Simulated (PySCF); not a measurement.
## Spin–spin coupling calculation of C₄H₈O

C₄H₈O, computed with B3LYP/6-31G* H:pcJ-1 indirect spin-spin coupling, non-relativistic, gas phase (PySCF 2.14.0).

The geometry comes from this level: GFN2-xTB, coordinate held.

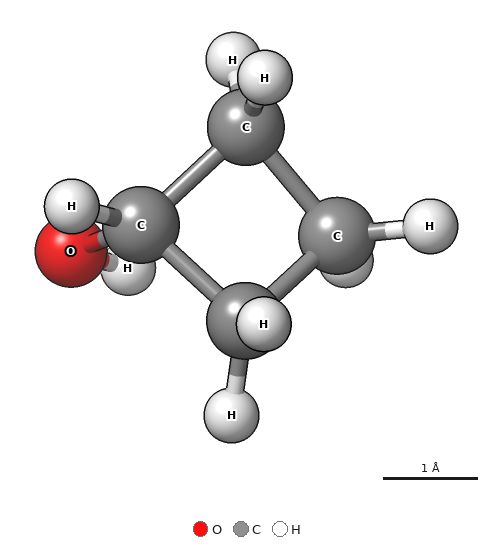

Figure 1. The structure (ball-and-stick view, seen at a tilt). Bond lengths as drawn: C–C 1.54 to 1.55 Å, C–H 1.09 Å, C–O 1.40 Å and H–O 0.96 Å.

**The input**
```
{"job": {"kind": "j", "xc": "B3LYP", "basis": {"default": "6-31G*", "H": "pcJ-1"}, "nuclei": ["H"], "every": 1, "pop": false}, "charge": 0, "multiplicity": 1}
O      1.822627     0.717639     0.135504
C      0.742139     0.004788     0.656997
C      0.146758    -1.075161    -0.271465
C     -0.882321    -0.033926    -0.735985
C     -0.630048     0.723377     0.575985
H      1.588929     1.027100    -0.746996
H      1.065371    -0.322541     1.647518
H      0.818024    -1.489708    -1.022407
H     -0.308930    -1.882232     0.293952
H     -0.550235     0.520596    -1.611236
H     -1.896261    -0.389479    -0.909332
H     -1.295768     0.405052     1.372076
H     -0.602533     1.811086     0.534386
```

The first line tells a small driver script what to run in PySCF; the rest is the geometry in Å.

Run on 1 CPU thread, shared host.

Command:
```bash
OMP_NUM_THREADS=1 python <driver script> task.json out
```

**Output**
```
coarse grid: 10392 points
cycle   1  E = -232.3730143467  dE =  6.168e-01  |g| = 6.904e-01  |ddm| = 2.925e+00
cycle   2  E = -232.2898283674  dE =  8.319e-02  |g| = 9.616e-01  |ddm| = 1.427e+00
cycle   3  E = -232.4715428262  dE = -1.817e-01  |g| = 8.452e-02  |ddm| = 9.011e-01
cycle   4  E = -232.4727974488  dE = -1.255e-03  |g| = 3.817e-02  |ddm| = 1.004e-01
cycle   5  E = -232.4731399691  dE = -3.425e-04  |g| = 6.081e-03  |ddm| = 3.965e-02
cycle   6  E = -232.4731480683  dE = -8.099e-06  |g| = 9.703e-04  |ddm| = 7.232e-03
final grid: 99016 points
cycle   7  E = -232.4333319147  dE = -3.984e-05  |g| = 6.746e-03  |ddm| = 2.994e-02
cycle   8  E = -232.4333238537  dE =  8.061e-06  |g| = 8.868e-03  |ddm| = 1.398e-02
cycle   9  E = -232.4333435943  dE = -1.974e-05  |g| = 6.869e-04  |ddm| = 8.253e-03
cycle  10  E = -232.4333436676  dE = -7.332e-08  |g| = 2.864e-04  |ddm| = 7.646e-04
cycle  11  E = -232.4333436824  dE = -1.480e-08  |g| = 3.370e-05  |ddm| = 2.410e-04
cycle  12  E = -232.4333436826  dE = -2.329e-10  |g| = 8.012e-06  |ddm| = 3.754e-05
```

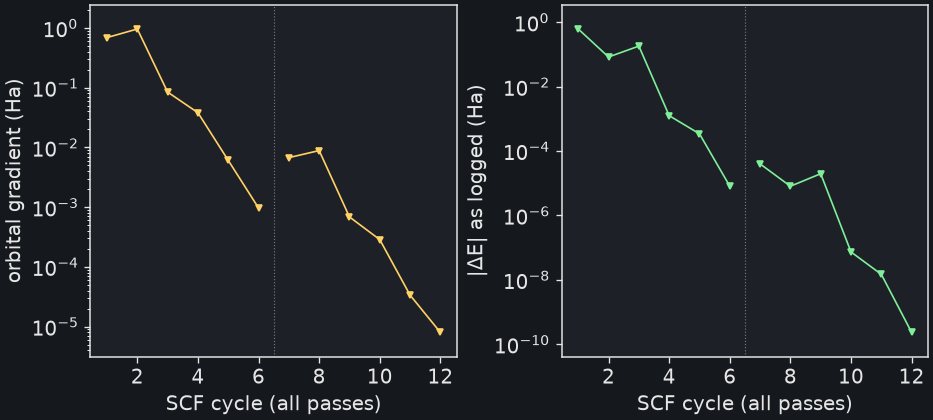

Figure 2. Convergence of the self-consistent field: orbital gradient and size of the energy change against the SCF cycle. The dotted line marks the change from a coarse to the final integration grid. The first 6 cycles use a coarse grid, the final grid takes over at cycle 7, and the field converges after 12 cycles in all.

```
converged SCF energy = -232.4333436826

Indirect spin-spin couplings (Hz)
  i      j    bonds     total        FC       PSO       DSO        SD
  5 H    6 H    3     16.893    18.335     3.142    -4.585         -
  5 H    8 H    4     -1.217    -0.510     1.413    -2.120         -
  5 H    9 H    5      0.564    -0.385    -2.085     3.034         -
  5 H   10 H    5     -0.173     0.165     0.841    -1.180         -
  5 H   11 H    4     -1.200    -0.492     1.411    -2.119         -
  6 H    7 H    3     -0.074     0.451     1.191    -1.715         -
  6 H    8 H    3      6.396     6.275     0.067     0.054         -
  6 H    9 H    4     -1.551    -0.735     1.550    -2.366         -
  6 H   10 H    4      3.240     3.854     1.337    -1.951         -
  6 H   11 H    3      6.211     6.089     0.067     0.054         -
  6 H   12 H    3     -0.071     0.449     1.183    -1.703         -
  7 H    8 H    2    -13.072   -12.663     1.987    -2.396         -
  7 H    9 H    3      8.935     8.885     0.148    -0.099         -
  7 H   10 H    3      0.918     1.476     1.223    -1.781         -
  7 H   11 H    4     -1.509    -0.764     1.526    -2.271         -
  7 H   12 H    4      6.748     7.397     1.418    -2.067         -
  8 H    9 H    3     11.448    12.338     1.845    -2.735         -
  8 H   10 H    3      9.075     9.053     0.190    -0.168         -
  8 H   11 H    4      0.577     0.457    -0.266     0.386         -
  8 H   12 H    4     -1.491    -0.746     1.526    -2.271         -
  9 H   10 H    2    -12.232   -11.839     1.994    -2.387         -
  9 H   11 H    3     11.445    12.335     1.846    -2.736         -
  9 H   12 H    3      8.933     8.886     0.153    -0.106         -
 10 H   11 H    3      9.069     9.048     0.193    -0.171         -
 10 H   12 H    3      0.907     1.468     1.228    -1.788         -
 11 H   12 H    2    -12.908   -12.493     1.996    -2.411         -
```

**Results in brief**

```tsv
quantity	value
outcome	converged
total energy	−232.433344 hartree
HOMO	−6.95 eV
LUMO	1.01 eV
dipole moment	1.55 D
wall time	7.8 s
peak memory	0.72 GiB
```

Hardware used: one thread of Arm Neoverse V2. The machine was shared with other jobs.
